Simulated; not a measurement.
LaTi6N7 (slab)

LaTi6N7 (slab), 56 atoms, a = 6.00 Å, b = 6.00 Å, c = 26.72 Å, α = 90.00°, β = 90.00°, γ = 90.00°.

Computed without spin polarisation.

Computed with DFT PBE, scalar-relativistic, plane waves, PAW.

In a PAW calculation such maps are meaningful between the atoms, not at the nuclei.

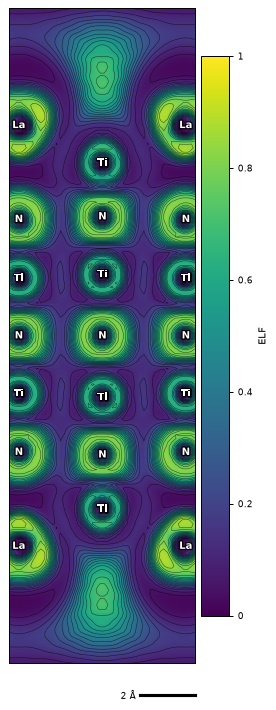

Figure 1. Electron localisation function on the (010) plane of the calculation cell, a cut from vacuum to vacuum.

Q: What does the map show?

A: Atoms in the plane: Ti, La and N.
Ti–N (1.94 Å): the ELF peaks at about 0.80 in the valence shell of N, 0.6 Å from its nucleus, and is about 0.30 at the midpoint: no localised pair shows between them.
Ti–N (2.07 Å): the ELF peaks at about 0.80 in the valence shell of N, 0.6 Å from its nucleus, and is about 0.15 at the midpoint; no shared electron pair shows on this line.
Ti–N (2.11 Å): the ELF peaks at about 0.80 in the valence shell of N, 0.7 Å from its nucleus, and is about 0.25 at the midpoint: no localised pair shows between them.
The features right at Ti and La lie inside the PAW spheres, where the map follows smoothed inner orbitals and isn't to be read closely.

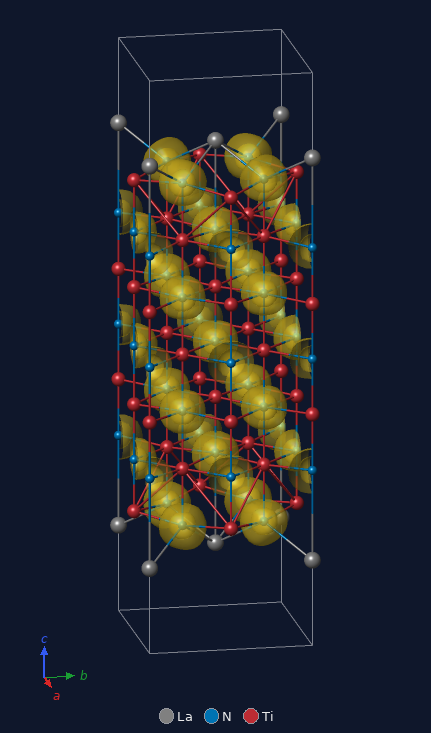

Figure 2. Isosurface of the electron localisation function at 0.75 (yellow), seen slightly off an axis. Only the valence region is drawn (cores and ρ < 0.01 e/Å³ removed). Sticks mark near contacts.

Q: Describe the localisation domains.

A: The ELF exceeds this value in 28 regions wrapped around N (the valence shell of each), counted in one cell of 56 atoms. Counts are for one cell; the picture repeats the cell along the surface.


 La–N (2.40 Å): the ELF peaks at about 0.80 in the valence shell of N, 0.6 Å from its nucleus, and drops to about 0.25 between the two atoms: no localised pair shows between them.

Q: Does the calculation make it a metal, or give it a gap?

A: It is metallic or semimetallic at this level of theory: no gap opens.

The PBE relaxation behind this (56 atoms in its input) took 20 min (wall time) on 4 threads of Intel Xeon 6975P-C (Granite Rapids), with a peak memory of 5.9 GiB. Command: `dft run input.yaml --threads 4 --pin off --max-ram 14336MiB --backend cpu --events-out ev --progress --plain --runs-dir out`. The host was shared, so the time is rough. The program was a development build.
